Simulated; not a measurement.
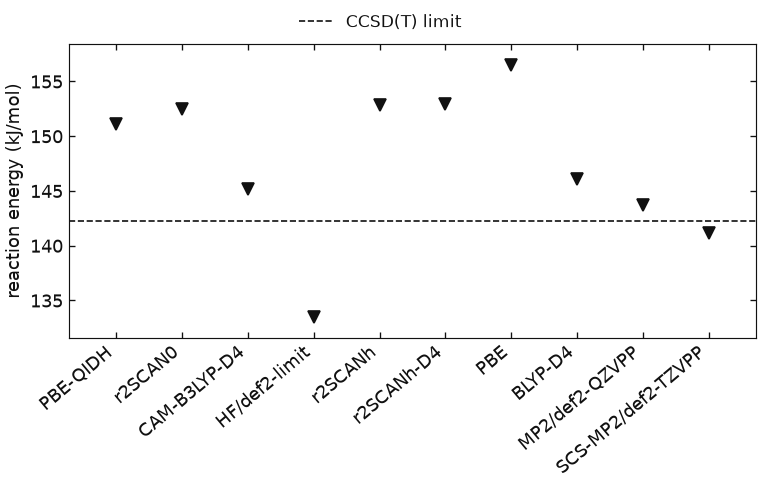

Electronic reaction energy of AlGeSiH₇ ([AlH2][SiH2][GeH3]) + BNH₃Cl (NBCl) → AlBH₃Cl ([AlH2][BH]Cl) + GeSiNH₇ (N[SiH2][GeH3]) (SMILES in brackets) at several levels (functionals in def2-TZVPP unless a basis is named), isolated molecules at PBE0-D4 triple-zeta geometries, minima by their frequencies, no zero-point or thermal terms. The line is frozen-core CCSD(T) at the basis limit (MP2 extrapolated from triple and quadruple zeta, plus CCSD(T) less MP2 in a smaller set). PBE-QIDH holds a correlation term that converges slowly with the basis, so part of the distance to the limit is basis error. No dispersion term is added to PBE-QIDH, r2SCAN0, r2SCANh and PBE. The distance of MP2/def2-QZVPP and SCS-MP2/def2-TZVPP to the limit includes basis error.

**What range do the values span, the line included?**

From 133.4 kJ/mol (HF/def2-limit) to 156.5 kJ/mol (PBE).

**Which level comes closest to the line (CCSD(T) limit), and which misses most?**

Closest SCS-MP2/def2-TZVPP (141.2 kJ/mol), against 142.2 kJ/mol; farthest PBE (156.5 kJ/mol).

Caveats: no scalar relativity up to krypton; outer-core shells are correlated without core-valence functions, which makes the correlated values less sure.
